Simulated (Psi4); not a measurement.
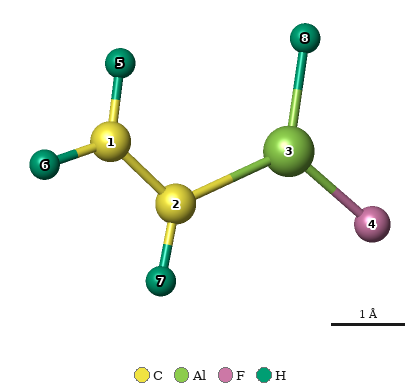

The structure (ball-and-stick view, seen at a tilt; atoms are numbered from 1 in the order of the input). Sticks mark near contacts. Bond lengths as drawn: Al–C 1.93 Å, Al–F 1.65 Å, Al–H 1.58 Å, C–C 1.34 Å and C–H 1.09 Å.

## Run report: C$_{2}$H$_{4}$AlF, energy and gradient calculation

System: C$_{2}$H$_{4}$AlF.
Method: PBE0/def2-TZVPP, RKS (Psi4 1.11).

The geometry comes from this level: PBE0-D4/def2-TZVP.

## What the program printed
```
Psi4 1.11 release

gradient() will perform analytic gradient computation.

   => Loading Basis Set <=

    Name: DEF2-TZVPP
    Role: ORBITAL
    Keyword: BASIS

         ---------------------------------------------------------
                                   SCF
                              RKS Reference
                        1 Threads,   1525 MiB Core
         ---------------------------------------------------------

  ==> Geometry <==

    Molecular point group: c1
    Full point group: C1

    Geometry (in Angstrom), charge = 0, multiplicity = 1:

       Center              X                  Y                   Z               Mass
    ------------   -----------------  -----------------  -----------------  -----------------
         C            1.051292828084     2.076600027121    -0.198161577580    12.000000000000
         C            0.232092828084     1.227400027121     0.428038422420    12.000000000000
         AL           0.003592828084    -0.527599972879    -0.331161577580    26.981538530000
         F           -0.991407171916    -1.629499972879     0.392438422420    18.998403162730
         H            1.579192828084     1.799800027121    -1.109561577580     1.007825032230
         H            1.241892828084     3.087600027121     0.157538422420     1.007825032230
         H           -0.259407171916     1.578400027121     1.333938422420     1.007825032230
         H            0.749992828084    -0.963499972879    -1.650961577580     1.007825032230

  Running in c1 symmetry.

  Rotational constants: A =      0.85086  B =      0.09582  C =      0.08612 [cm^-1]
  Rotational constants: A =  25508.27353  B =   2872.54202  C =   2581.80125 [MHz]
  Nuclear repulsion =  136.223402690787367

  Charge       = 0
  Multiplicity = 1
  Electrons    = 38
  Nalpha       = 19
  Nbeta        = 19

  ==> Algorithm <==

  SCF Algorithm Type is DF.
  DIIS enabled.
  MOM disabled.
  Fractional occupation disabled.
  Guess Type is SAD.
  Energy threshold   = 1.00e-08
  Density threshold  = 1.00e-08
  Integral threshold = 1.00e-12

  ==> Primary Basis <==

  Basis Set: DEF2-TZVPP
    Blend: DEF2-TZVPP
    Number of shells: 71
    Number of basis functions: 191
    Number of Cartesian functions: 216
    Spherical Harmonics?: true
    Max angular momentum: 3

  ==> DFT Potential <==

   => LibXC <=

    Version 7.1.2

   => Composite Functional: PBE0 <=

    PBE0 Hyb-GGA Exchange-Correlation Functional

    Deriv               =              1
    GGA                 =           TRUE
    Meta                =          FALSE

    Exchange Hybrid     =           TRUE
    MP2 Hybrid          =          FALSE

   => Exchange Functionals <=

    0.7500   Perdew, Burke & Ernzerhof

   => Exact (HF) Exchange <=

    0.2500               HF

   => Correlation Functionals <=

    1.0000   Perdew, Burke & Ernzerhof

   => LibXC Density Thresholds  <==

    XC_HYB_GGA_XC_PBEH:  1.00E-15

   => Molecular Quadrature <=

    Radial Scheme          =       TREUTLER
    Pruning Scheme         =           NONE
    Nuclear Scheme         =       TREUTLER

    Blocking Scheme        =         OCTREE
    BS radius alpha        =              1
    Pruning alpha          =              1
    Radial Points          =             75
    Spherical Points       =            302
    Total Points           =         173910
    Total Blocks           =           1341
    Max Points             =            256
    Max Functions          =            183
    Weights Tolerance      =       1.00E-15

   => Loading Basis Set <=

    Name: (DEF2-TZVPP AUX)
    Role: JKFIT
    Keyword: DF_BASIS_SCF

  ==> Integral Setup <==

  DFHelper Memory: AOs need 0.117 GiB; user supplied 0.433 GiB.
  SCF_SUBTYPE=INCORE selected. In-core MEM_DF algorithm will be used.
  Using in-core AOs.

  ==> MemDFJK: Density-Fitted J/K Matrices <==

    J tasked:                   Yes
    K tasked:                   Yes
    wK tasked:                   No
    Memory [MiB]:               443
    Algorithm:                 Core
    Schwarz Cutoff:           1E-12
    Mask sparsity (%):       6.9132
    Fitting Condition:        1E-10

   => Auxiliary Basis Set <=

  Basis Set: (DEF2-TZVPP AUX)
    Blend: DEF2-UNIVERSAL-JKFIT
    Number of shells: 137
    Number of basis functions: 427
    Number of Cartesian functions: 506
    Spherical Harmonics?: true
    Max angular momentum: 4

  Cached 100.0% of DFT collocation blocks in 0.684 [GiB].

  Minimum eigenvalue in the overlap matrix is 1.7054495807E-04.
  Reciprocal condition number of the overlap matrix is 2.2464699711E-05.
    Using symmetric orthogonalization.

  ==> Pre-Iterations <==

  SCF Guess: Superposition of Atomic Densities via on-the-fly atomic UHF (no occupation information).

   -------------------------
    Irrep   Nso     Nmo
   -------------------------
     A        191     191
   -------------------------
    Total     191     191
   -------------------------

  ==> Iterations <==

                           Total Energy        Delta E     RMS |[F,P]|

   @DF-RKS iter SAD:  -419.79828204795797   -4.19798e+02   0.00000e+00
   @DF-RKS iter   1:  -420.36745923418169   -5.69177e-01   4.54624e-03 EDIIS/DIIS
   @DF-RKS iter   2:  -420.12348172887812    2.43978e-01   5.84439e-03 EDIIS/DIIS
   @DF-RKS iter   3:  -420.70452040538225   -5.81039e-01   5.95136e-04 EDIIS/DIIS
   @DF-RKS iter   4:  -420.70715040337456   -2.63000e-03   3.11902e-04 EDIIS/DIIS
   @DF-RKS iter   5:  -420.70842473286734   -1.27433e-03   7.23174e-05 DIIS
   @DF-RKS iter   6:  -420.70849479524918   -7.00624e-05   1.28782e-05 DIIS
   @DF-RKS iter   7:  -420.70849621219145   -1.41694e-06   9.35925e-06 DIIS
   @DF-RKS iter   8:  -420.70849785310554   -1.64091e-06   8.11218e-07 DIIS
   @DF-RKS iter   9:  -420.70849786767536   -1.45698e-08   1.68175e-07 DIIS
   @DF-RKS iter  10:  -420.70849786825249   -5.77131e-10   2.74598e-08 DIIS
   @DF-RKS iter  11:  -420.70849786826807   -1.55751e-11   5.13167e-09 DIIS
  Energy and wave function converged.

  ==> Post-Iterations <==

   Electrons on quadrature grid:
      Ntotal   =   38.0000018260 ; deviation = 1.826e-06

    Orbital Energies [Eh]
    ---------------------

    Doubly Occupied:

       1A    -56.152285     2A    -24.724423     3A    -10.244737
       4A    -10.221311     5A     -4.184147     6A     -2.718872
       7A     -2.712635     8A     -2.710101     9A     -1.167823
      10A     -0.792397    11A     -0.592514    12A     -0.492821
      13A     -0.469941    14A     -0.428545    15A     -0.419102
      16A     -0.414138    17A     -0.364730    18A     -0.308265
      19A     -0.307305

    Virtual:

      20A     -0.051550    21A      0.012260    22A      0.013415
      23A      0.038260    24A      0.080815    25A      0.095431
      26A      0.119348    27A      0.145770    28A      0.150682
      29A      0.184370    30A      0.185352    31A      0.216433
      32A      0.217578    33A      0.224808    34A      0.232765
      35A      0.263375    36A      0.266559    37A      0.278909
      38A      0.328811    39A      0.335420    40A      0.368403
      41A      0.403899    42A      0.408405    43A      0.452582
      44A      0.470752    45A      0.480804    46A      0.490824
      47A      0.551977    48A      0.561381    49A      0.569523
      50A      0.593477    51A      0.626039    52A      0.657903
      53A      0.665806    54A      0.670157    55A      0.732143
      56A      0.742507    57A      0.758224    58A      0.774183
      59A      0.788483    60A      0.817985    61A      0.825427
      62A      0.858518    63A      0.876377    64A      0.892906
      65A      0.906470    66A      0.939520    67A      0.967082
      68A      0.974981    69A      1.002759    70A      1.046583
      71A      1.053994    72A      1.088980    73A      1.089138
      74A      1.123698    75A      1.153625    76A      1.171198
      77A      1.249209    78A      1.269802    79A      1.270736
      80A      1.327823    81A      1.357953    82A      1.398385
      83A      1.428240    84A      1.445350    85A      1.470695
      86A      1.491468    87A      1.508079    88A      1.518826
      89A      1.674613    90A      1.675356    91A      1.790790
      92A      1.918213    93A      1.980394    94A      2.017938
      95A      2.083465    96A      2.094907    97A      2.105705
      98A      2.217044    99A      2.240400   100A      2.295013
     101A      2.366669   102A      2.499544   103A      2.504314
     104A      2.608659   105A      2.627208   106A      2.647971
     107A      2.690719   108A      2.733609   109A      2.750161
     110A      2.791725   111A      2.845804   112A      2.869489
     113A      2.886282   114A      2.908615   115A      2.985059
     116A      2.994816   117A      3.087359   118A      3.093985
     119A      3.119855   120A      3.151324   121A      3.222491
     122A      3.223791   123A      3.250889   124A      3.255115
     125A      3.297715   126A      3.303702   127A      3.325686
     128A      3.334208   129A      3.352876   130A      3.410851
     131A      3.439223   132A      3.497783   133A      3.515801
     134A      3.546909   135A      3.553266   136A      3.569941
     137A      3.619582   138A      3.632897   139A      3.719605
     140A      3.726448   141A      3.756880   142A      3.769992
     143A      3.817678   144A      3.894958   145A      3.909373
     146A      3.923030   147A      3.932583   148A      3.964637
     149A      3.984968   150A      4.020309   151A      4.086501
     152A      4.157555   153A      4.163551   154A      4.216206
     155A      4.283278   156A      4.350130   157A      4.366067
     158A      4.492063   159A      4.584339   160A      4.595756
     161A      4.645750   162A      4.709116   163A      4.742788
     164A      4.917211   165A      4.996956   166A      5.021127
     167A      5.183962   168A      5.248481   169A      5.382455
     170A      5.468435   171A      5.631752   172A      6.054648
     173A      6.909625   174A      6.915463   175A      6.919977
     176A      6.920470   177A      6.923140   178A      6.936019
     179A      6.971084   180A      8.325779   181A      8.377083
     182A      8.581318   183A      8.590006   184A      8.728805
     185A      8.905992   186A      9.221969   187A      9.648198
     188A      9.833066   189A     22.780178   190A     23.494480
     191A     57.013209

    Final Occupation by Irrep:
              A
    DOCC [    19 ]
    NA   [    19 ]
    NB   [    19 ]

  @DF-RKS Final Energy:  -420.70849786826807

   => Energetics <=

    Nuclear Repulsion Energy =            136.2234026907873670
    One-Electron Energy =                -852.8158139847752182
    Two-Electron Energy =                 327.0825512657852983
    DFT Exchange-Correlation Energy =     -31.1986378400654729
    Empirical Dispersion Energy =           0.0000000000000000
    VV10 Nonlocal Energy =                  0.0000000000000000
    Total Energy =                       -420.7084978682680685

Computation Completed

Properties will be evaluated at   0.000000,   0.000000,   0.000000 [a0]

Properties computed using the SCF density matrix

 Multipole Moments:

 ------------------------------------------------------------------------------------
     Multipole            Electronic (a.u.)      Nuclear  (a.u.)        Total (a.u.)
 ------------------------------------------------------------------------------------

 L = 1.  Multiply by 2.5417464519 to convert [e a0] to [Debye]
 Dipole X            :         -3.6611622            4.0365069            0.3753447
 Dipole Y            :         -6.4915152            7.1847407            0.6932255
 Dipole Z            :          1.1509116           -1.2527749           -0.1018633
 Magnitude           :                                                    0.7948719

 ------------------------------------------------------------------------------------

	total time  =         13 seconds =       0.22 minutes

         ------------------------------------------------------------
                                   SCF GRAD
         ------------------------------------------------------------

  ==> Geometry <==

    Molecular point group: c1
    Full point group: C1

    Geometry (in Angstrom), charge = 0, multiplicity = 1:

       Center              X                  Y                   Z               Mass
    ------------   -----------------  -----------------  -----------------  -----------------
         C            1.051292828084     2.076600027121    -0.198161577580    12.000000000000
         C            0.232092828084     1.227400027121     0.428038422420    12.000000000000
         AL           0.003592828084    -0.527599972879    -0.331161577580    26.981538530000
         F           -0.991407171916    -1.629499972879     0.392438422420    18.998403162730
         H            1.579192828084     1.799800027121    -1.109561577580     1.007825032230
         H            1.241892828084     3.087600027121     0.157538422420     1.007825032230
         H           -0.259407171916     1.578400027121     1.333938422420     1.007825032230
         H            0.749992828084    -0.963499972879    -1.650961577580     1.007825032230

  Nuclear repulsion =  136.223402690787367

  ==> Basis Set <==

  Basis Set: DEF2-TZVPP
    Blend: DEF2-TZVPP
    Number of shells: 71
    Number of basis functions: 191
    Number of Cartesian functions: 216
    Spherical Harmonics?: true
    Max angular momentum: 3

  ==> DFJKGrad: Density-Fitted SCF Gradients <==

    Gradient:                    1
    J tasked:                  Yes
    K tasked:                  Yes
    wK tasked:                  No
    Integrals threads:           1
    Memory [MiB]:             1144
    Schwarz Cutoff:          1E-12
    Fitting Condition:       1E-10

   => Auxiliary Basis Set <=

  Basis Set: (DEF2-TZVPP AUX)
    Blend: DEF2-UNIVERSAL-JKFIT
    Number of shells: 137
    Number of basis functions: 427
    Number of Cartesian functions: 506
    Spherical Harmonics?: true
    Max angular momentum: 4

  ==> DFT Potential <==

   => LibXC <=

    Version 7.1.2

   => Composite Functional: PBE0 <=

    PBE0 Hyb-GGA Exchange-Correlation Functional

    Deriv               =              1
    GGA                 =           TRUE
    Meta                =          FALSE

    Exchange Hybrid     =           TRUE
    MP2 Hybrid          =          FALSE

   => Exchange Functionals <=

    0.7500   Perdew, Burke & Ernzerhof

   => Exact (HF) Exchange <=

    0.2500               HF

   => Correlation Functionals <=

    1.0000   Perdew, Burke & Ernzerhof

   => LibXC Density Thresholds  <==

    XC_HYB_GGA_XC_PBEH:  1.00E-15

   => Molecular Quadrature <=

    Radial Scheme          =       TREUTLER
    Pruning Scheme         =           NONE
    Nuclear Scheme         =       TREUTLER

    Blocking Scheme        =         OCTREE
    BS radius alpha        =              1
    Pruning alpha          =              1
    Radial Points          =             75
    Spherical Points       =            302
    Total Points           =         173910
    Total Blocks           =           1341
    Max Points             =            256
    Max Functions          =            183
    Weights Tolerance      =       1.00E-15

  -Total Gradient:
     Atom            X                  Y                   Z
    ------   -----------------  -----------------  -----------------
       1       -0.000406478085    -0.000549979945     0.000234465759
       2        0.000292047747    -0.000089075576    -0.000464800071
       3       -0.000037935247     0.000173120078     0.000159229632
       4        0.000130560474     0.000159500724    -0.000077448445
       5        0.000211371615    -0.000136086657    -0.000384496266
       6        0.000114092780     0.000525696249     0.000174959793
       7       -0.000250438780     0.000145768970     0.000427304686
       8        0.000110355689    -0.000057553299    -0.000195903170

	total time  =          4 seconds =       0.07 minutes
```

## Standard output
```
gradient / Eh bohr^-1
[[-4.06e-04 -5.50e-04  2.34e-04]
 [ 2.92e-04 -8.90e-05 -4.65e-04]
 [-3.80e-05  1.73e-04  1.59e-04]
 [ 1.31e-04  1.60e-04 -7.70e-05]
 [ 2.11e-04 -1.36e-04 -3.84e-04]
 [ 1.14e-04  5.26e-04  1.75e-04]
 [-2.50e-04  1.46e-04  4.27e-04]
 [ 1.10e-04 -5.80e-05 -1.96e-04]]
energy = -420.7084978683 Eh
```

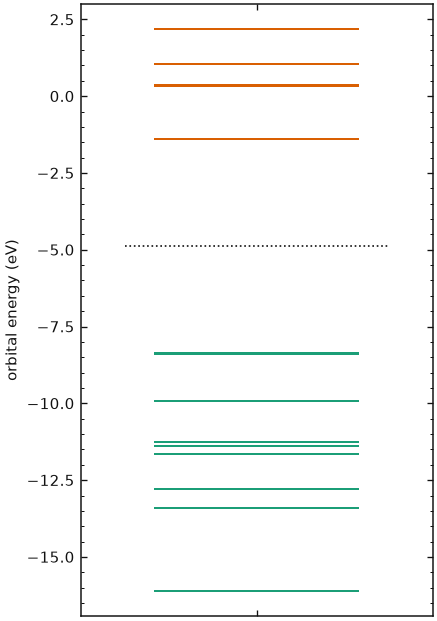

Orbital energies near the frontier; the dotted line parts filled from empty levels, and levels within 0.02 eV of each other stand side by side. Highest filled −8.36 eV, lowest empty −1.40 eV, 6.96 eV apart.

This output came from the following input.

## Input (c2h4alf.py)
```python
import psi4

psi4.set_memory(1600000000)
psi4.set_num_threads(1)
psi4.set_output_file('output.dat', False)

m = psi4.geometry("""
C      0.611900     1.238300    -0.082900
C     -0.207300     0.389100     0.543300
Al    -0.435800    -1.365900    -0.215900
F     -1.430800    -2.467800     0.507700
H      1.139800     0.961500    -0.994300
H      0.802500     2.249300     0.272800
H     -0.698800     0.740100     1.449200
H      0.310600    -1.801800    -1.535700
symmetry c1
""")

psi4.set_options({
    'basis': 'def2-TZVPP',
    'scf_type': 'df',
    'scf_initial_accelerator': 'ediis',
})

result, w = psi4.gradient("pbe0", return_wfn=True)
print('gradient / Eh bohr^-1')
print(result.np.round(6))
print(f'energy = {w.energy():.10f} Eh')
```

Launched with:
```bash
python c2h4alf.py
```

## Summary

```json
{"quantity": "outcome", "value": "converged"}
{"quantity": "total energy", "value": "−420.708498 hartree"}
{"quantity": "basis functions", "value": "191"}
{"quantity": "largest force", "value": "0.037 eV/Å"}
{"quantity": "HOMO", "value": "−8.36 eV"}
{"quantity": "LUMO", "value": "−1.40 eV"}
{"quantity": "dipole moment", "value": "2.02 D"}
{"quantity": "hardware", "value": "1 thread of AMD EPYC (Zen 3), 24 GiB of memory available, shared host"}
{"quantity": "wall time", "value": "18 s"}
{"quantity": "peak memory", "value": "1 GiB"}
```
